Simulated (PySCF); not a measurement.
**C2H6O (SMILES CCO), step by step**

We compute a structure relaxation (HF/CRENBL), then vibrational wavenumbers, then the energy (CCSD(T)/def2-mTZVPP), then the excited states (EOM-CCSD/pcseg-1) of C2H6O. Input form: a Python script.

The results are computed with PySCF 2.14.0.

## (1) The system as given

C2H6O: 9 atoms, total charge 0, spin state singlet. As SMILES, `CCO`. All atoms were displaced at random from a relaxed shape. The run starts from this shape.

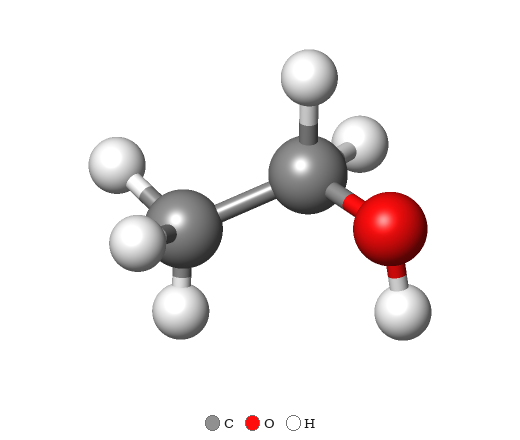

The structure, seen from a chosen angle (carbon grey, oxygen red, hydrogen white).

## (2) A geometry optimisation at HF/CRENBL (density fitting, core potential) (run 1)

job.py

```python
from pyscf import gto, scf
from pyscf.geomopt.geometric_solver import kernel as optimise

mol = gto.M(
    atom='''
C     -0.562634     0.540452    -0.440330
C      0.197916    -0.564632     0.063796
O      1.160458    -0.260538     0.974152
H     -1.177317     0.217632    -1.333853
H      0.147244     1.466025    -0.791491
H     -1.025237     0.994680     0.181800
H      0.971121    -0.955803    -0.711551
H     -0.393130    -1.614070     0.337157
H      0.653179     0.045367     1.728547
''',
    verbose=4,
    ecp={'C': 'crenbl', 'O': 'crenbl'},
    basis='crenbl',
    max_memory=1860,
    spin=0,
    charge=0,
)

myscf = scf.RHF(mol)
myscf = myscf.density_fit()
converged, mol_eq = optimise(myscf, maxsteps=100, convergence_set='GAU_TIGHT')
print('converged:', converged)
print(mol_eq.tostring())

myscf.reset(mol_eq)
mol = mol_eq
myscf.kernel()
e_final = myscf.e_tot
print(f'total energy: {e_final:.8f} hartree')
```

On the command line:

```console
$ OMP_NUM_THREADS=1 python job.py
```

The program printed:

```text
PySCF version 2.14.0

[INPUT] num. atoms = 9
[INPUT] num. electrons = 20
[INPUT] charge = 0
[INPUT] spin (= nelec alpha-beta = 2S) = 0
[INPUT] symmetry False subgroup None
[INPUT] Mole.unit = angstrom
[INPUT] Symbol           X                Y                Z      unit          X                Y                Z       unit  Magmom
[INPUT]  1 C     -0.562634000000   0.540452000000  -0.440330000000 AA   -1.063224168369   1.021306263473  -0.832103104430 Bohr   0.0
[INPUT]  2 C      0.197916000000  -0.564632000000   0.063796000000 AA    0.374007035669  -1.066999841165   0.120556967843 Bohr   0.0
[INPUT]  3 O      1.160458000000  -0.260538000000   0.974152000000 AA    2.192947799061  -0.492345465042   1.840880483697 Bohr   0.0
[INPUT]  4 H     -1.177317000000   0.217632000000  -1.333853000000 AA   -2.224806691795   0.411264875941  -2.520616860429 Bohr   0.0
[INPUT]  5 H      0.147244000000   1.466025000000  -0.791491000000 AA    0.278250833485   2.770385741765  -1.495701220058 Bohr   0.0
[INPUT]  6 H     -1.025237000000   0.994680000000   0.181800000000 AA   -1.937417142771   1.879672781582   0.343552209446 Bohr   0.0
[INPUT]  7 H      0.971121000000  -0.955803000000  -0.711551000000 AA    1.835152723814  -1.806205899038  -1.344636513660 Bohr   0.0
[INPUT]  8 H     -0.393130000000  -1.614070000000   0.337157000000 AA   -0.742908031350  -3.050150245877   0.637134390980 Bohr   0.0
[INPUT]  9 H      0.653179000000   0.045367000000   1.728547000000 AA    1.234329420317   0.085731205093   3.266480423439 Bohr   0.0

nuclear repulsion = 50.219917563299
number of shells = 48
number of NR pGTOs = 72
number of NR cGTOs = 72
basis = crenbl
ecp = {'C': 'crenbl', 'O': 'crenbl'}
Create scanner for <class 'pyscf.df.grad.rhf.Gradients'>
Create scanner for <class 'pyscf.df.df_jk.DFRHF'>

convergence_set           GAU_TIGHT
maxiter                   100
----------------------------------------------------------
Custom engine selected.
Bonds will be generated from interatomic distances less than 1.20 times sum of covalent radii
27 internal coordinates being used (instead of 27 Cartesians)
Internal coordinate system (atoms numbered from 1):
Distance 1-2
Distance 1-4
Distance 1-5
Distance 1-6
Distance 2-3
Distance 2-7
Distance 2-8
Distance 3-9
Angle 2-1-4
Angle 2-1-5
Angle 2-1-6
Angle 4-1-5
Angle 4-1-6
Angle 5-1-6
Angle 1-2-3
Angle 1-2-7
Angle 1-2-8
Angle 3-2-7
Angle 3-2-8
Angle 7-2-8
Angle 2-3-9
Dihedral 4-1-2-3
Dihedral 4-1-2-7
Dihedral 4-1-2-8
Dihedral 5-1-2-3
Dihedral 5-1-2-7
Dihedral 5-1-2-8
Dihedral 6-1-2-3
Dihedral 6-1-2-7
Dihedral 6-1-2-8
Dihedral 1-2-3-9
Dihedral 7-2-3-9
Dihedral 8-2-3-9
Translation-X 1-9
Translation-Y 1-9
Translation-Z 1-9
Rotation-A 1-9
Rotation-B 1-9
Rotation-C 1-9
> ===== Optimization Info: ====
> Job type: Energy minimization
> Maximum number of optimization cycles: 100
> Initial / maximum trust radius (Angstrom): 0.100 / 0.300
> Convergence Criteria:
> Will converge when all 5 criteria are reached:
>  |Delta-E| < 1.00e-06
>  RMS-Grad  < 1.00e-05
>  Max-Grad  < 1.50e-05
>  RMS-Disp  < 4.00e-05
>  Max-Disp  < 6.00e-05
> === End Optimization Info ===

Geometry optimization cycle 1
Cartesian coordinates (Angstrom)
 Atom        New coordinates             dX        dY        dZ
   C  -0.562634   0.540452  -0.440330    0.000000  0.000000  0.000000
   C   0.197916  -0.564632   0.063796    0.000000  0.000000  0.000000
   O   1.160458  -0.260538   0.974152    0.000000  0.000000 -0.000000
[... 5 lines of this table left out ...]
   H   0.653179   0.045367   1.728547    0.000000 -0.000000  0.000000

WARN: Mole.unit (angstrom) is changed to Bohr

New geometry
   1 C     -0.562634000000   0.540452000000  -0.440330000000 AA   -1.063224168369   1.021306263473  -0.832103104430 Bohr
   2 C      0.197916000000  -0.564632000000   0.063796000000 AA    0.374007035669  -1.066999841165   0.120556967843 Bohr
   3 O      1.160458000000  -0.260538000000   0.974152000000 AA    2.192947799061  -0.492345465042   1.840880483697 Bohr
[... 5 lines of this table left out ...]
   9 H      0.653179000000   0.045367000000   1.728547000000 AA    1.234329420317   0.085731205093   3.266480423439 Bohr

******** <class 'pyscf.scf.hf.DFRHF_Scanner'> ********
method = DFRHF_Scanner
initial guess = minao
damping factor = 0
level_shift factor = 0
DIIS = <class 'pyscf.scf.diis.CDIIS'>
diis_start_cycle = 1
diis_space = 8
diis_damp = 0
SCF conv_tol = 1e-09
SCF conv_tol_grad = None
SCF max_cycles = 50
direct_scf = False
Set gradient conv threshold to 3.16228e-05
Initial guess from minao.
******** <class 'pyscf.df.df.DF'> ********
auxbasis = None
ETB for H: l = 0, exps = 0.2466 * 2^n , n = 0..6
ETB for O: l = 0, exps = 0.3956 * 2^n , n = 0..5
ETB for O: l = 1, exps = 0.4331206760245925 * 2^n , n = 0..5
ETB for O: l = 2, exps = 0.4742 * 2^n , n = 0..5
ETB for C: l = 0, exps = 0.17432 * 2^n , n = 0..5
ETB for C: l = 1, exps = 0.21174301405241214 * 2^n , n = 0..5
ETB for C: l = 2, exps = 0.2572 * 2^n , n = 0..5

WARN: Even tempered Gaussians are generated as DF auxbasis for  H O C

[... 21 lines left out ...]
converged SCF energy = -30.0471140146071
[... 12 lines left out ...]
Step    0 : Gradient = 1.291e-01/2.262e-01 (rms/max) Energy = -30.0471140146
[... 41 lines left out ...]
WARN: Even tempered Gaussians are generated as DF auxbasis for  H O C
[... 20 lines left out ...]
converged SCF energy = -30.1253472840754
[... 54 lines left out ...]
WARN: Even tempered Gaussians are generated as DF auxbasis for  H O C
[... 20 lines left out ...]
converged SCF energy = -30.1341303483476
[... 54 lines left out ...]
WARN: Even tempered Gaussians are generated as DF auxbasis for  H O C
[... 18 lines left out ...]
converged SCF energy = -30.1350798002833
[... 54 lines left out ...]
WARN: Even tempered Gaussians are generated as DF auxbasis for  H O C
[... 16 lines left out ...]
converged SCF energy = -30.1351531339548
[... 54 lines left out ...]
WARN: Even tempered Gaussians are generated as DF auxbasis for  H O C
[... 14 lines left out ...]
converged SCF energy = -30.1351706997122
[... 54 lines left out ...]
WARN: Even tempered Gaussians are generated as DF auxbasis for  H O C
[... 16 lines left out ...]
converged SCF energy = -30.1351833267815
[... 54 lines left out ...]
WARN: Even tempered Gaussians are generated as DF auxbasis for  H O C
[... 16 lines left out ...]
converged SCF energy = -30.1351909097532
[... 54 lines left out ...]
WARN: Even tempered Gaussians are generated as DF auxbasis for  H O C
[... 14 lines left out ...]
converged SCF energy = -30.1351960184401
[... 54 lines left out ...]
WARN: Even tempered Gaussians are generated as DF auxbasis for  H O C
[... 14 lines left out ...]
converged SCF energy = -30.1351971336629
[... 54 lines left out ...]
WARN: Even tempered Gaussians are generated as DF auxbasis for  H O C
[... 10 lines left out ...]
converged SCF energy = -30.1351972147063
[... 54 lines left out ...]
WARN: Even tempered Gaussians are generated as DF auxbasis for  H O C

init E= -30.135189134622
  HOMO = -0.440571718785377  LUMO = 0.169202756229518  gap/eV = 16.59281
cycle= 1 E= -30.1351972173561  delta_E= -8.08e-06  |g|= 3.92e-05  |ddm|= 0.000164
  HOMO = -0.440571135844745  LUMO = 0.169200908501062  gap/eV = 16.59274
cycle= 2 E= -30.1351972180907  delta_E= -7.35e-10  |g|= 1.48e-05  |ddm|= 5.59e-05
  HOMO = -0.440574335136418  LUMO = 0.169200863403489  gap/eV = 16.59283
Extra cycle  E= -30.1351972181881  delta_E= -9.74e-11  |g|= 7.03e-06  |ddm|= 2.12e-05
converged SCF energy = -30.1351972181881

******** <class 'pyscf.grad.rhf.Gradients_Scanner'> for <class 'pyscf.scf.hf.DFRHF_Scanner'> ********
unit = Eh/Bohr
--------------- DFRHF_Scanner gradients ---------------
         x                y                z
0 C    -0.0000069205    -0.0000029375     0.0000082984
1 C     0.0000002754    -0.0000028551     0.0000064446
2 O    -0.0000031065    -0.0000029590    -0.0000020296
[... 5 lines of this table left out ...]
8 H    -0.0000001069     0.0000012953    -0.0000009791
----------------------------------------------
cycle 12: E = -30.1351972182  dE = -3.48182e-09  norm(grad) = 1.9366e-05
Step   11 : Displace = 1.016e-04/1.554e-04 (rms/max) Trust = 3.000e-01 (=) Grad = 6.455e-06/1.120e-05 (rms/max) E (change) = -30.1351972182 (-3.482e-09) Quality = 0.952
Hessian Eigenvalues: 3.11484e-03 2.21052e-02 4.99875e-02 ... 3.85331e-01 5.44807e-01 5.59388e-01

Geometry optimization cycle 13
Cartesian coordinates (Angstrom)
 Atom        New coordinates             dX        dY        dZ
   C  -0.529346   0.564193  -0.511029   -0.000004  0.000002 -0.000004
   C   0.281826  -0.626508  -0.002442   -0.000002  0.000003 -0.000003
   O   1.170607  -0.263236   1.067323    0.000008  0.000012 -0.000009
[... 5 lines of this table left out ...]
   H   0.711317   0.051509   1.840944    0.000012 -0.000019  0.000007
New geometry
   1 C     -0.529346211064   0.564192751891  -0.511029125010 AA   -1.000319363987   1.066169782538  -0.965705087945 Bohr
   2 C      0.281826262657  -0.626507763041  -0.002442495664 AA    0.532574451131  -1.183928087061  -0.004615647866 Bohr
   3 O      1.170607008777  -0.263235837301   1.067322619832 AA    2.212126646085  -0.497443638670   2.016947438036 Bohr
[... 5 lines of this table left out ...]
   9 H      0.711317058207   0.051508676851   1.840944384871 AA    1.344194427742   0.097337292287   3.478880697963 Bohr

******** <class 'pyscf.scf.hf.DFRHF_Scanner'> ********
method = DFRHF_Scanner
initial guess = minao
damping factor = 0
level_shift factor = 0
DIIS = <class 'pyscf.scf.diis.CDIIS'>
diis_start_cycle = 1
diis_space = 8
diis_damp = 0
SCF conv_tol = 1e-09
SCF conv_tol_grad = None
SCF max_cycles = 50
direct_scf = False
Set gradient conv threshold to 3.16228e-05
******** <class 'pyscf.df.df.DF'> ********
auxbasis = None
ETB for H: l = 0, exps = 0.2466 * 2^n , n = 0..6
ETB for O: l = 0, exps = 0.3956 * 2^n , n = 0..5
ETB for O: l = 1, exps = 0.4331206760245925 * 2^n , n = 0..5
ETB for O: l = 2, exps = 0.4742 * 2^n , n = 0..5
ETB for C: l = 0, exps = 0.17432 * 2^n , n = 0..5
ETB for C: l = 1, exps = 0.21174301405241214 * 2^n , n = 0..5
ETB for C: l = 2, exps = 0.2572 * 2^n , n = 0..5

WARN: Even tempered Gaussians are generated as DF auxbasis for  H O C

init E= -30.1351948535692
  HOMO = -0.440573034763883  LUMO = 0.16920058403347  gap/eV = 16.59279
cycle= 1 E= -30.1351972185228  delta_E= -2.36e-06  |g|= 8.1e-06  |ddm|= 3.87e-05
  HOMO = -0.440573342924024  LUMO = 0.169201004141611  gap/eV = 16.59281
cycle= 2 E= -30.1351972185501  delta_E= -2.73e-11  |g|= 3.14e-06  |ddm|= 1.36e-05
  HOMO = -0.440572814922517  LUMO = 0.169200987839897  gap/eV = 16.59279
Extra cycle  E= -30.1351972185547  delta_E= -4.6e-12  |g|= 1.62e-06  |ddm|= 5.02e-06
converged SCF energy = -30.1351972185547

******** <class 'pyscf.grad.rhf.Gradients_Scanner'> for <class 'pyscf.scf.hf.DFRHF_Scanner'> ********
unit = Eh/Bohr
--------------- DFRHF_Scanner gradients ---------------
         x                y                z
0 C    -0.0000013677     0.0000010789     0.0000016862
1 C     0.0000014666     0.0000006913     0.0000019737
2 O    -0.0000015559    -0.0000016761    -0.0000015434
[... 5 lines of this table left out ...]
8 H     0.0000004698     0.0000008765    -0.0000003000
----------------------------------------------
cycle 13: E = -30.1351972186  dE = -3.6664e-10  norm(grad) = 5.063e-06
Step   12 : Displace = 1.337e-05/2.199e-05 (rms/max) Trust = 3.000e-01 (=) Grad = 1.688e-06/2.759e-06 (rms/max) E (change) = -30.1351972186 (-3.666e-10) Quality = 1.092
Hessian Eigenvalues: 3.11484e-03 2.21052e-02 4.99875e-02 ... 3.85331e-01 5.44807e-01 5.59388e-01
Converged! =D

converged: True
C          -0.52934621        0.56419275       -0.51102913
C           0.28182626       -0.62650776       -0.00244250
O           1.17060701       -0.26323584        1.06732262
[... 5 lines of this table left out ...]
H           0.71131706        0.05150868        1.84094438

******** <class 'pyscf.df.df_jk.DFRHF'> ********
method = DFRHF
initial guess = minao
damping factor = 0
level_shift factor = 0
DIIS = <class 'pyscf.scf.diis.CDIIS'>
diis_start_cycle = 1
diis_space = 8
diis_damp = 0
SCF conv_tol = 1e-09
SCF conv_tol_grad = None
SCF max_cycles = 50
direct_scf = False
Set gradient conv threshold to 3.16228e-05
Initial guess from minao.
******** <class 'pyscf.df.df.DF'> ********
auxbasis = None
ETB for H: l = 0, exps = 0.2466 * 2^n , n = 0..6
ETB for O: l = 0, exps = 0.3956 * 2^n , n = 0..5
ETB for O: l = 1, exps = 0.4331206760245925 * 2^n , n = 0..5
ETB for O: l = 2, exps = 0.4742 * 2^n , n = 0..5
ETB for C: l = 0, exps = 0.17432 * 2^n , n = 0..5
ETB for C: l = 1, exps = 0.21174301405241214 * 2^n , n = 0..5
ETB for C: l = 2, exps = 0.2572 * 2^n , n = 0..5

WARN: Even tempered Gaussians are generated as DF auxbasis for  H O C

init E= -21.7094790420375
  HOMO = -0.365274252303559  LUMO = 0.0979882171841686  gap/eV = 12.60601
cycle= 1 E= -30.0790609561579  delta_E= -8.37  |g|= 0.586  |ddm|=  2.3
  HOMO = -0.377271135117118  LUMO = 0.163178706938795  gap/eV = 14.70639
cycle= 2 E= -30.1213822431716  delta_E= -0.0423  |g|= 0.28  |ddm|= 0.64
  HOMO = -0.4482470303281  LUMO = 0.164241892187195  gap/eV = 16.66667
cycle= 3 E= -30.1343918650488  delta_E= -0.013  |g|= 0.0593  |ddm|= 0.277
  HOMO = -0.438223938828215  LUMO = 0.168918182623728  gap/eV = 16.52118
cycle= 4 E= -30.1351662281167  delta_E= -0.000774  |g|= 0.00766  |ddm|= 0.0509
  HOMO = -0.440615101645128  LUMO = 0.16908970261297  gap/eV = 16.59091
cycle= 5 E= -30.1351948721841  delta_E= -2.86e-05  |g|= 0.00234  |ddm|= 0.0229
  HOMO = -0.440345010675391  LUMO = 0.169228795422552  gap/eV = 16.58735
cycle= 6 E= -30.1351969986662  delta_E= -2.13e-06  |g|= 0.000581  |ddm|= 0.00519
  HOMO = -0.440564068375977  LUMO = 0.169201088254463  gap/eV = 16.59256
cycle= 7 E= -30.1351972136069  delta_E= -2.15e-07  |g|= 8.53e-05  |ddm|= 0.00249
  HOMO = -0.440571126285677  LUMO = 0.169201917020316  gap/eV = 16.59277
cycle= 8 E= -30.1351972183895  delta_E= -4.78e-09  |g|= 1.52e-05  |ddm|= 0.00029
  HOMO = -0.440573389147518  LUMO = 0.16920107410261  gap/eV = 16.59281
cycle= 9 E= -30.1351972185452  delta_E= -1.56e-10  |g|= 4.19e-06  |ddm|= 5.22e-05
  HOMO = -0.440572739420203  LUMO = 0.169201124514351  gap/eV = 16.59279
Extra cycle  E= -30.1351972185541  delta_E= -8.88e-12  |g|= 1.8e-06  |ddm|= 7.83e-06
converged SCF energy = -30.1351972185541
total energy: -30.13519722 hartree
```

Wall time 9.3 s (1 thread of Arm Neoverse V2, shared host); peak memory 0.17 GiB.

Steps, from the record of the run:

```
step  energy from the first frame kept (eV)  largest force (eV/Å)
   0                                 0.0000               11.6320
   1                                -2.1288                3.1212
   2                                -2.3678                0.8769
   3                                -2.3937                0.2095
   4                                -2.3957                0.1005
   5                                -2.3961                0.0403
   6                                -2.3965                0.0636
   7                                -2.3967                0.0689
   8                                -2.3968                0.0465
   9                                -2.3969                0.0100
  10                                -2.3969                0.0016
  11                                -2.3969                0.0006
  12                                -2.3969                0.0001
```

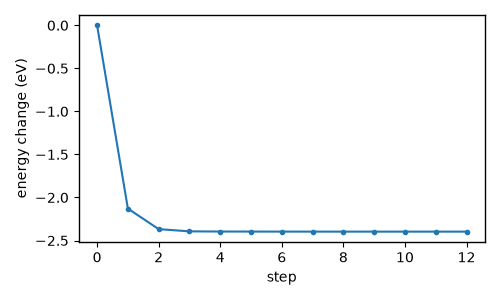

Energy along the run.

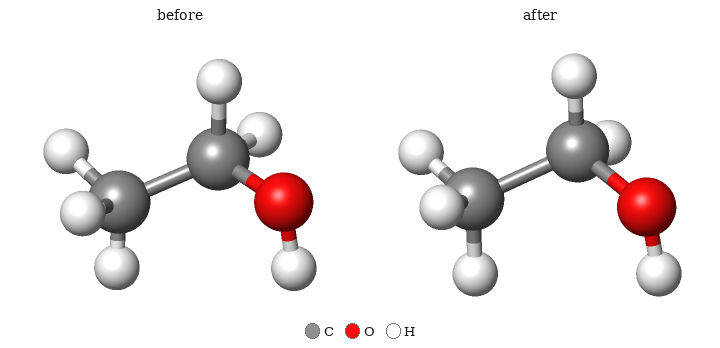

Before and after, at one scale.

After the run. Bond lengths: C1–C2 1.528 Å, C2–O3 1.437 Å, C1–H4 1.090 Å, C1–H5 1.088 Å, C1–H6 1.091 Å, C2–H7 1.084 Å, C2–H8 1.091 Å, O3–H9 0.953 Å. Some angles: C1–C2–O3 112.3°, C1–C2–H7 110.8°, C1–C2–H8 110.6°, O3–C2–H7 105.1°, O3–C2–H8 110.0°, C2–C1–H4 110.5°, C2–C1–H5 110.5°, C2–C1–H6 111.3°, C2–O3–H9 112.9°, H7–C2–H8 107.9°.

[end of part 1 of 3]
